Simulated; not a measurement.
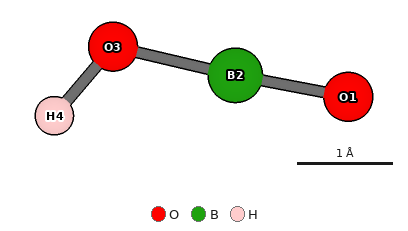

The input geometry (ball-and-stick view, seen on its broad side; atoms are numbered from 1 in the order of the input). Bond lengths as drawn: B–O 1.21 to 1.32 Å and H–O 0.96 Å.

## Geometry relaxation of BHO2

BHO2, computed with r2SCAN/6-31G*, RKS.

The geometry comes from this level: PBE0-D4/def2-TZVP. Figures and captions count atoms from 1; the log counts them from 0 in places.

### Input file
```yaml
crystal:
  periodic: [false, false, false]
  atoms:
    - {symbol: O, position_ang: [-1.555100, 0.523500, 0.428500]}
    - {symbol: B, position_ang: [-0.423900, 0.132000, 0.248600]}
    - {symbol: O, position_ang: [0.816700, -0.302000, 0.108600]}
    - {symbol: H, position_ang: [1.162300, -0.353500, -0.785700]}
basis:
  gaussian:
    orbitals: 6-31G_st_-spherical.json
    final_grid: {core_spheres: 5, valence_spheres: 4, degree: 17}
hamiltonian: {xc: r2scan}
relax: {f_tol: 0.002}
```

Launch command:
```bash
dft run run.yaml --threads 1 --pin off --max-ram 3480MiB --events-out events.jsonl --progress --plain --runs-dir runs
```

### The program's output
```
The last accepted step is kept in runs//last_step.txt (removed where the run ends without a failure and the disk answers)
Functional definition: r2SCAN
  name "r2SCAN"
  parameter k0 = 0.174
  parameter k1 = 0.065
  parameter a1 = 4.9479
  exchange = r2scan_x(k0 = k0, k1 = k1, a1 = a1)
  correlation = r2scan_c
455 factors; their error is unknown
mean field evaluation 1: about -4778.6628 eV, gradient 6.5e1 eV
mean field evaluation 2: about -4748.8699 eV, gradient 1.3e2 eV
mean field evaluation 4: about -4785.8692 eV, gradient 7.4e0 eV
mean field evaluation 8: about -4785.9664 eV, gradient 1.9e-1 eV
mean field -4785.96649672 eV, -175.8810247098 hartree, gradient 1.8e-5 eV, S^2 0.000000; 0 other end points of the search recorded, 0 dependent functions left out
the calculation of the forces begins
reference -4785.96650029 eV, -175.8810248410 hartree; 11, 11 occupied and 33, 33 virtual orbitals, 455 factors
relax step   1: F+E_penalty+E_count = -4785.96649672 eV  Δ(F+E_penalty+E_count) = +0.000e0 eV  max|allowed force component| = 8.148e-1 eV/Å  Δτ_max = 0.0000 Å  (25 SCF iters, accepted)
these checks for a lower state are left out or cut short: starts, cluster_reference, orbital_swaps, neighbouring_geometries, increment
455 factors; their error is unknown
mean field evaluation 16: about -4785.9700 eV, gradient 7.6e-1 eV
mean field -4785.97227271 eV, -175.8812369735 hartree, gradient 1.1e-5 eV, S^2 0.000000; 0 other end points of the search recorded, 0 dependent functions left out
the calculation of the forces begins
reference -4785.97227634 eV, -175.8812371070 hartree; 11, 11 occupied and 33, 33 virtual orbitals, 455 factors
relax step   2: F+E_penalty+E_count = -4785.97227271 eV  Δ(F+E_penalty+E_count) = -5.776e-3 eV  max|allowed force component| = 1.618e-1 eV/Å  Δτ_max = 0.0072 Å  (29 SCF iters, accepted)
these checks for a lower state are left out or cut short: starts, cluster_reference, orbital_swaps, neighbouring_geometries, increment
455 factors; their error is unknown
mean field -4785.97289219 eV, -175.8812597389 hartree, gradient 1.1e-5 eV, S^2 0.000000; 0 other end points of the search recorded, 0 dependent functions left out
the calculation of the forces begins
reference -4785.97289584 eV, -175.8812598733 hartree; 11, 11 occupied and 33, 33 virtual orbitals, 455 factors
relax step   3: F+E_penalty+E_count = -4785.97289219 eV  Δ(F+E_penalty+E_count) = -6.195e-4 eV  max|allowed force component| = 6.478e-2 eV/Å  Δτ_max = 0.0032 Å  (29 SCF iters, accepted)
these checks for a lower state are left out or cut short: starts, cluster_reference, orbital_swaps, neighbouring_geometries, increment
455 factors; their error is unknown
mean field evaluation 32: about -4785.9734 eV, gradient 1.6e-1 eV
mean field -4785.97341005 eV, -175.8812787699 hartree, gradient 1.1e-5 eV, S^2 0.000000; 0 other end points of the search recorded, 0 dependent functions left out
the calculation of the forces begins
reference -4785.97341372 eV, -175.8812789050 hartree; 11, 11 occupied and 33, 33 virtual orbitals, 455 factors
relax step   4: F+E_penalty+E_count = -4785.97341005 eV  Δ(F+E_penalty+E_count) = -5.179e-4 eV  max|allowed force component| = 3.172e-2 eV/Å  Δτ_max = 0.0094 Å  (27 SCF iters, accepted)
these checks for a lower state are left out or cut short: starts, cluster_reference, orbital_swaps, neighbouring_geometries, increment
455 factors; their error is unknown
mean field -4785.97342318 eV, -175.8812792526 hartree, gradient 6.4e-5 eV, S^2 0.000000; 0 other end points of the search recorded, 0 dependent functions left out
the calculation of the forces begins
reference -4785.97342686 eV, -175.8812793878 hartree; 11, 11 occupied and 33, 33 virtual orbitals, 455 factors
relax step   5: F+E_penalty+E_count = -4785.97342318 eV  Δ(F+E_penalty+E_count) = -1.314e-5 eV  max|allowed force component| = 3.010e-3 eV/Å  Δτ_max = 0.0009 Å  (19 SCF iters, accepted)
these checks for a lower state are left out or cut short: starts, cluster_reference, orbital_swaps, neighbouring_geometries, increment
455 factors; their error is unknown
mean field -4785.97342341 eV, -175.8812792611 hartree, gradient 2.7e-5 eV, S^2 0.000000; 0 other end points of the search recorded, 0 dependent functions left out
the calculation of the forces begins
reference -4785.97342709 eV, -175.8812793963 hartree; 11, 11 occupied and 33, 33 virtual orbitals, 455 factors
relax step   6: F+E_penalty+E_count = -4785.97342341 eV  Δ(F+E_penalty+E_count) = -2.307e-7 eV  max|allowed force component| = 1.014e-3 eV/Å  Δτ_max = 0.0001 Å  (17 SCF iters, accepted)
```

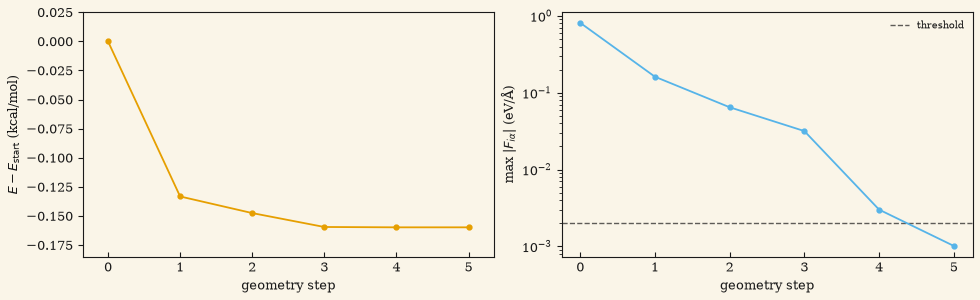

Progress of the relaxation, step by step (the first geometry is step 0 here and step 1 in the log). The energy falls by 0.16 kcal/mol in 5 geometry steps. The largest force component goes from 0.81 to 0.001 eV/Å. O3 moves most after the best rigid fit: 0.015 Å. Largest moves by element: O 0.015 Å, H 0.012 Å, B 0.005 Å. Among the contacts that change: O1–B2 1.210 → 1.220 Å, O3–H4 0.960 → 0.968 Å, B2–O3 1.322 → 1.327 Å. (Atoms are counted from 1 in the order of the input.)

```
455 factors; their error is unknown
mean field -4785.97342341 eV, -175.8812792611 hartree, gradient 2.7e-5 eV, S^2 0.000000; 1 other end points of the search recorded, 0 dependent functions left out
the calculation of the forces begins
reference -4785.97342709 eV, -175.8812793963 hartree; 11, 11 occupied and 33, 33 virtual orbitals, 455 factors
Total energy: -4785.97342709 eV, -175.8812793963 hartree
Atom 0 at    -1.559981     0.525593     0.424278 Å, force    -0.000881     0.000303     0.000169 eV/Å
Atom 1 at    -0.419201     0.130302     0.248785 Å, force     0.000319    -0.000101    -0.000167 eV/Å
Atom 2 at     0.826584    -0.306348     0.118441 Å, force     0.000959    -0.000262    -0.001014 eV/Å
Atom 3 at     1.152598    -0.349546    -0.791504 Å, force    -0.000397     0.000061     0.001011 eV/Å
Dipole moment:     0.618702    -0.186409    -0.439950 e Å
```

### Trajectory as extended XYZ (Å, eV, eV/Å), 6 frames, from step=1 to step=6
```
4
Properties=species:S:1:pos:R:3:forces:R:3 step=1 energy=-4785.96650
O    -1.5551    0.5235    0.4285   -0.8148   0.2806   0.1464
B    -0.4239    0.1320    0.2486    0.6401  -0.2141  -0.1930
O     0.8167   -0.3020    0.1086    0.1206  -0.0733   0.3702
H     1.1623   -0.3535   -0.7857    0.0542   0.0068  -0.3236
4
Properties=species:S:1:pos:R:3:forces:R:3 step=2 energy=-4785.97227
O    -1.5618    0.5258    0.4294   -0.0917   0.0307   0.0272
B    -0.4226    0.1315    0.2488    0.0328  -0.0053  -0.0798
O     0.8203   -0.3035    0.1110    0.0828  -0.0428   0.1618
H     1.1640   -0.3538   -0.7891   -0.0239   0.0174  -0.1092
4
Properties=species:S:1:pos:R:3:forces:R:3 step=3 energy=-4785.97289
O    -1.5626    0.5262    0.4286    0.0348  -0.0127   0.0019
B    -0.4218    0.1313    0.2486   -0.0537   0.0229  -0.0439
O     0.8223   -0.3044    0.1133    0.0648  -0.0278   0.0560
H     1.1622   -0.3531   -0.7906   -0.0459   0.0176  -0.0140
4
Properties=species:S:1:pos:R:3:forces:R:3 step=4 energy=-4785.97341
O    -1.5604    0.5257    0.4244   -0.0050   0.0015   0.0037
B    -0.4196    0.1304    0.2492    0.0317  -0.0103  -0.0136
O     0.8266   -0.3063    0.1180   -0.0202   0.0066   0.0084
H     1.1534   -0.3498   -0.7916   -0.0065   0.0022   0.0015
4
Properties=species:S:1:pos:R:3:forces:R:3 step=5 energy=-4785.97342
O    -1.5600    0.5256    0.4242   -0.0008   0.0002   0.0008
B    -0.4192    0.1303    0.2489   -0.0013   0.0006  -0.0013
O     0.8266   -0.3064    0.1185    0.0030  -0.0009  -0.0019
H     1.1525   -0.3495   -0.7915   -0.0009   0.0001   0.0024
4
Properties=species:S:1:pos:R:3:forces:R:3 step=6 energy=-4785.97342
O    -1.5600    0.5256    0.4243   -0.0009   0.0003   0.0002
B    -0.4192    0.1303    0.2488    0.0003  -0.0001  -0.0002
O     0.8266   -0.3063    0.1184    0.0010  -0.0003  -0.0010
H     1.1526   -0.3495   -0.7915   -0.0004   0.0001   0.0010
```

### Key numbers

```tsv
quantity	value
outcome	converged
total energy	−175.881279 hartree
basis functions	44
largest force	0.001 eV/Å
SCF solution under orbital rotations	stable
dipole moment	3.75 D
hardware	1 thread of AMD EPYC 7571, 12 GiB of memory available, shared host
wall time	7.5 s
peak memory	0.11 GiB
```
